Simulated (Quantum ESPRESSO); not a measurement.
# Band structure of In₂Te₂, 1 layer

In₂Te₂, 1 layer, with a = 4.377 Å in the plane. These bands were calculated in Quantum ESPRESSO with the PBE functional. Dots are the computed points. Zero is the top of the valence band.

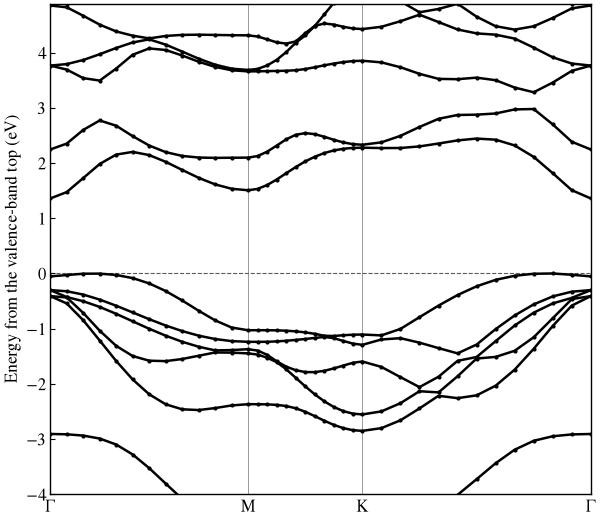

Along this path the valence-band top lies between Γ and K (about 17 % of the way from Γ) and the conduction-band bottom at Γ. The gap between them is 1.36 eV and indirect; the smallest vertical gap is 1.41 eV, at Γ. Another maximum, between Γ and M (about 25 % of the way from Γ), lies only 3 meV lower. PBE as a rule gives too small a gap, so the measured one is probably larger. Spin–orbit coupling is left out.

Wall times in the study that this comes from, which may hold more runs than are used here (Quantum ESPRESSO's pw.x, PBE, InTe, 4 atoms, cutoff 40 Ry), all on 8 MPI ranks of Arm Neoverse V1, shared host:

| run | k-mesh | wall time |
| --- | --- | --- |
| SCF | 12×12×1 | 21 s |
| bands at fixed density | – | 23 s |

Each time is that of one step. Some steps read the files of earlier runs, which need not all be listed here.

[This study's Quantum ESPRESSO runs used version 7.5.]
